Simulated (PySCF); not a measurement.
Run report: CH₅F₃O₇Ti₂, NMR shielding calculation

CH₅F₃O₇Ti₂, computed with GIAO PBE/STO-3G NMR shielding, non-relativistic, gas phase (PySCF 2.14.0).

Some settings of this run were made unusual or wrong on purpose. The geometry comes from this level: GFN2-xTB. Figures and captions count atoms from 1; the log counts them from 0 in places.

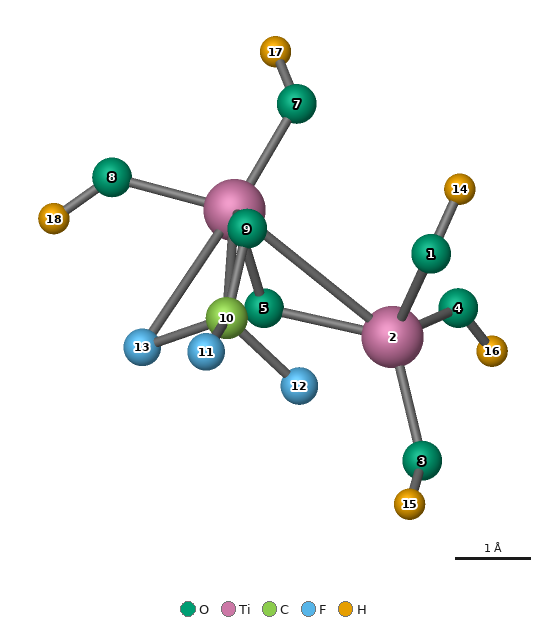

Fig. 1: The structure (ball-and-stick view, seen at a tilt; atoms are numbered from 1 in the order of the input). Sticks mark near contacts.

Input file:
```
{"job": {"kind": "nmr", "xc": "PBE", "basis": "STO-3G", "pop": true, "scf": {"level_shift": 0.9, "max_cycle": 88}}, "charge": 0, "multiplicity": 1}
O      1.009078    -1.418337    -0.508538
Ti    -0.425352    -0.877946    -1.374512
O     -1.774866    -1.943158    -1.314306
O     -0.040620    -0.838621    -3.058079
O     -0.659193     0.723926    -0.673891
Ti     0.612910     1.107843     0.404776
O      2.106210     1.187090    -0.456261
O      0.421171     2.737841     0.911930
O      0.782958     0.082710     1.965673
C     -0.391606    -0.200009     2.214582
F     -0.674042    -0.668079     3.430078
F     -0.999197    -1.134676     1.343046
F     -1.272452     0.909514     2.058829
H      1.900871    -1.324748    -0.861299
H     -2.231116    -2.344576    -0.568609
H     -0.539342    -1.162713    -3.813792
H      2.546733     1.939728    -0.859950
H     -0.372143     3.224211     1.160324
```

The first line tells a small driver script what to run in PySCF; the rest is the geometry in Å.

Run as:
```bash
OMP_NUM_THREADS=1 python <driver script> task.json out
```

The program's output:
```
final grid: 177848 points
cycle   1  E = -2534.5619291030  dE =  1.579e+00  |g| = 1.811e+00  |ddm| = 5.901e+00
cycle   2  E = -2535.7192109450  dE = -1.157e+00  |g| = 4.754e-01  |ddm| = 2.498e+00
cycle   3  E = -2535.7955291525  dE = -7.632e-02  |g| = 2.176e-01  |ddm| = 5.682e-01
cycle   4  E = -2535.8125464826  dE = -1.702e-02  |g| = 1.249e-01  |ddm| = 2.710e-01
cycle   5  E = -2535.8184260681  dE = -5.880e-03  |g| = 6.282e-02  |ddm| = 1.515e-01
cycle   6  E = -2535.8201683112  dE = -1.742e-03  |g| = 3.609e-02  |ddm| = 8.499e-02
cycle   7  E = -2535.8208029714  dE = -6.347e-04  |g| = 2.158e-02  |ddm| = 4.816e-02
cycle   8  E = -2535.8210420593  dE = -2.391e-04  |g| = 1.429e-02  |ddm| = 2.950e-02
cycle   9  E = -2535.8211452730  dE = -1.032e-04  |g| = 9.714e-03  |ddm| = 1.876e-02
cycle  10  E = -2535.8211916001  dE = -4.633e-05  |g| = 6.718e-03  |ddm| = 1.225e-02
cycle  11  E = -2535.8212132081  dE = -2.161e-05  |g| = 4.649e-03  |ddm| = 8.165e-03
cycle  12  E = -2535.8212233886  dE = -1.018e-05  |g| = 3.281e-03  |ddm| = 5.530e-03
cycle  13  E = -2535.8212281934  dE = -4.805e-06  |g| = 2.400e-03  |ddm| = 3.824e-03
cycle  14  E = -2535.8212306540  dE = -2.461e-06  |g| = 1.734e-03  |ddm| = 2.633e-03
cycle  15  E = -2535.8212319167  dE = -1.263e-06  |g| = 1.231e-03  |ddm| = 1.848e-03
cycle  16  E = -2535.8212325455  dE = -6.287e-07  |g| = 8.994e-04  |ddm| = 1.300e-03
cycle  17  E = -2535.8212328721  dE = -3.266e-07  |g| = 6.594e-04  |ddm| = 9.284e-04
cycle  18  E = -2535.8212330446  dE = -1.725e-07  |g| = 4.791e-04  |ddm| = 6.640e-04
cycle  19  E = -2535.8212331349  dE = -9.036e-08  |g| = 3.509e-04  |ddm| = 4.769e-04
cycle  20  E = -2535.8212331831  dE = -4.819e-08  |g| = 2.569e-04  |ddm| = 3.453e-04
cycle  21  E = -2535.8212332087  dE = -2.557e-08  |g| = 1.893e-04  |ddm| = 2.507e-04
cycle  22  E = -2535.8212332225  dE = -1.379e-08  |g| = 1.396e-04  |ddm| = 1.827e-04
cycle  23  E = -2535.8212332300  dE = -7.508e-09  |g| = 1.027e-04  |ddm| = 1.336e-04
cycle  24  E = -2535.8212332341  dE = -4.059e-09  |g| = 7.585e-05  |ddm| = 9.798e-05
cycle  25  E = -2535.8212332362  dE = -2.180e-09  |g| = 5.628e-05  |ddm| = 7.205e-05
cycle  26  E = -2535.8212332375  dE = -1.227e-09  |g| = 4.164e-05  |ddm| = 5.316e-05
cycle  27  E = -2535.8212332381  dE = -6.621e-10  |g| = 3.077e-05  |ddm| = 3.926e-05
level shift removed, Fock matrix diagonalised once more
converged SCF energy = -2535.8212332381

GIAO shielding tensors (ppm)
atom      isotropic    diamagn.    paramagn.     s11        s22        s33       span
  0 O      269.646     379.941    -110.295    169.460    311.069    328.409    158.948
  1 Ti    1088.389    1605.892    -517.503   1037.032   1099.214   1128.922     91.890
  2 O      265.529     384.119    -118.590    154.470    283.969    358.149    203.679
  3 O      264.874     378.136    -113.262    142.925    296.512    355.185    212.259
  4 O      135.518     386.149    -250.631     53.052    155.747    197.755    144.703
  5 Ti    1115.212    1606.081    -490.869   1049.274   1106.627   1189.735    140.461
  6 O      255.982     379.676    -123.694    147.779    284.406    335.761    187.982
  7 O      252.371     381.896    -129.525    124.096    290.091    342.927    218.831
  8 O      268.304     385.548    -117.244    181.852    298.632    324.427    142.575
  9 C      129.799     259.359    -129.560    122.521    125.146    141.729     19.207
 10 F      359.432     452.409     -92.977    322.988    343.914    411.393     88.405
 11 F      332.271     459.698    -127.427    265.330    327.364    404.120    138.790
 12 F      321.383     460.876    -139.493    265.183    285.039    413.928    148.744
 13 H       28.911      30.539      -1.628     24.651     27.050     35.034     10.382
 14 H       29.254      30.728      -1.474     24.469     26.078     37.215     12.746
 15 H       28.784      27.803       0.981     24.159     24.758     37.436     13.277
 16 H       28.793      29.017      -0.224     24.369     25.571     36.438     12.069
 17 H       28.956      29.579      -0.623     23.622     25.926     37.321     13.698
```

Outcome:

```json
{"quantity": "outcome", "value": "converged"}
{"quantity": "total energy", "value": "−2535.821233 hartree"}
{"quantity": "HOMO", "value": "−2.98 eV"}
{"quantity": "LUMO", "value": "4.11 eV"}
{"quantity": "dipole moment", "value": "1.91 D"}
{"quantity": "isotropic shielding, O", "value": "135.5 to 269.6 ppm"}
{"quantity": "isotropic shielding, Ti", "value": "1088.4 to 1115.2 ppm"}
{"quantity": "isotropic shielding, C", "value": "129.8 ppm"}
{"quantity": "isotropic shielding, F", "value": "321.4 to 359.4 ppm"}
{"quantity": "isotropic shielding, H", "value": "28.8 to 29.3 ppm"}
{"quantity": "hardware", "value": "1 CPU thread, shared host"}
{"quantity": "wall time", "value": "3 min"}
{"quantity": "peak memory", "value": "0.8 GiB"}
```

Some settings of this run were drawn to be unusual or wrong. It converged; results that depend on the unusual settings are not reference values.

Hardware used: one thread of Intel Xeon at 2.5 GHz. The machine was shared with other jobs.
